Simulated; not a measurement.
```xyz
10
charge 0, multiplicity 1
C    -1.8889   -0.1797    0.0000
O    -1.4933    1.0737    0.0000
O    -1.1704   -1.1666    0.0000
H    -2.9795   -0.2588    0.0000
H    -0.4988    1.1072    0.0000
C     1.8889    0.1797    0.0000
O     1.4933   -1.0737    0.0000
O     1.1704    1.1666    0.0000
H     2.9795    0.2588    0.0000
H     0.4988   -1.1072    0.0000
```

Geometry: a fixed input geometry, not necessarily a minimum.

What structure does this define?

The species is C₂H₄O₄. As SMILES it reads `O=CO.O=CO`. Judged by distances it falls into 2 fragments: CH2O2, CH2O2. It has no ring. Among its groups: carboxylic acid. All atoms lie on one plane. Coordination: 2 C trigonal planar; 2 O bent.

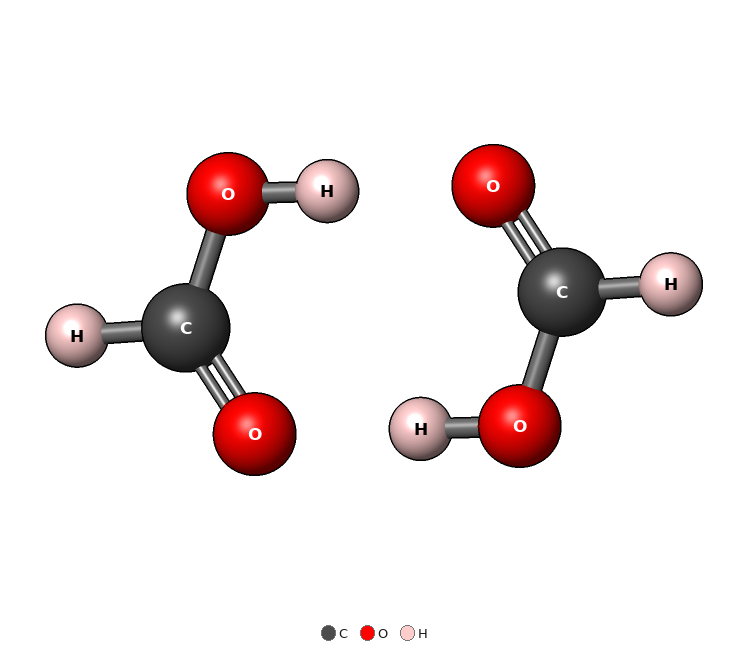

Source: calculation with the program.
